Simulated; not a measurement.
# Si$_{2}$P$_{3}$: what the fields show

```cif
data_structure
_symmetry_space_group_name_H-M 'P 1'
_symmetry_Int_Tables_number 1
_cell_length_a 3.4950
_cell_length_b 3.4950
_cell_length_c 22.1796
_cell_angle_alpha 90.000
_cell_angle_beta 90.000
_cell_angle_gamma 120.000
_cell_volume 234.63
loop_
_atom_site_label
_atom_site_type_symbol
_atom_site_fract_x
_atom_site_fract_y
_atom_site_fract_z
_atom_site_occupancy
Si1 Si 0.66667 0.33333 0.36556 1
Si2 Si 0.66667 0.33333 0.25973 1
Si3 Si 0.33333 0.66667 0.63444 1
Si4 Si 0.33333 0.66667 0.74027 1
P1 P 0.33333 0.66667 0.02703 1
P2 P 0.66667 0.33333 0.97297 1
P3 P 0.33333 0.66667 0.41182 1
P4 P 0.00000 0.00000 0.21348 1
P5 P 0.66667 0.33333 0.58818 1
P6 P 0.00000 0.00000 0.78652 1
```

Space group P-3m1; a generated structure, not necessarily the stable one; changed on purpose from its base cell (volume × 0.97, shape and atoms relaxed).

All numbers below come from DFT PBE, scalar-relativistic, plane waves, PAW.

The density is the valence pseudo-density of a PAW calculation; it isn't the true density close to the nuclei.

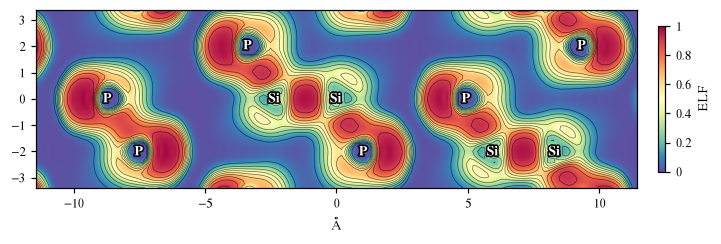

Figure 1. ELF on the (110) plane of the conventional cell.

Question: Interpret the plot.

Answer:
- The section cuts through Si and P sites.
- Si–P (2.26 Å): the ELF peaks at about 0.90 between the atoms (localised, covalent bonding).
- P–P (2.35 Å): the ELF peaks at about 0.90 between the atoms: a shared electron pair.
- Si–Si (2.35 Å): the ELF peaks at about 0.95 between the atoms; a covalent bond.
- The ELF also peaks beside P, away from the bonds: lone-pair regions.

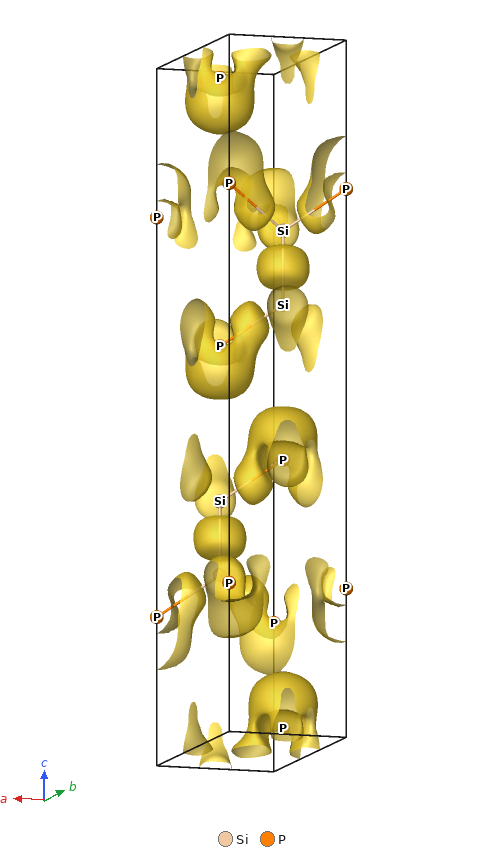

Figure 2. Isosurface of the electron localisation function at 0.75 (yellow), seen at an oblique angle. Only the valence region is drawn (cores and ρ < 0.01 e/Å³ removed). Sticks mark near contacts.

Question: What do the ELF domains correspond to?

Answer: The ELF exceeds this value in two regions between bonded Si–Si atoms (shared pairs), four regions on P in which the atom's valence shell and bonds are merged and sheets that run through the cell in two directions, counted in one cell of 10 atoms. Any copies at cell faces, edges or corners count once.

Question: Metal or insulator at this level of theory?

Answer: It is gapped, with a Kohn–Sham gap of 0.99 eV on the k-point mesh (the band edges may lie off the mesh, which would make the gap smaller).

Run time: the PBE fixed-volume relaxation behind this (10 atoms in its input) needed 4.2 min of wall time on one thread of Intel Xeon at 2.5 GHz (Skylake/Cascade Lake), with a peak memory of 0.6 GiB. Command: `dft run input.yaml --threads 1 --pin off --max-ram 2560MiB --backend cpu --events-out ev --progress --plain --runs-dir out`. The host was shared, so the time is rough. The program was a development build.
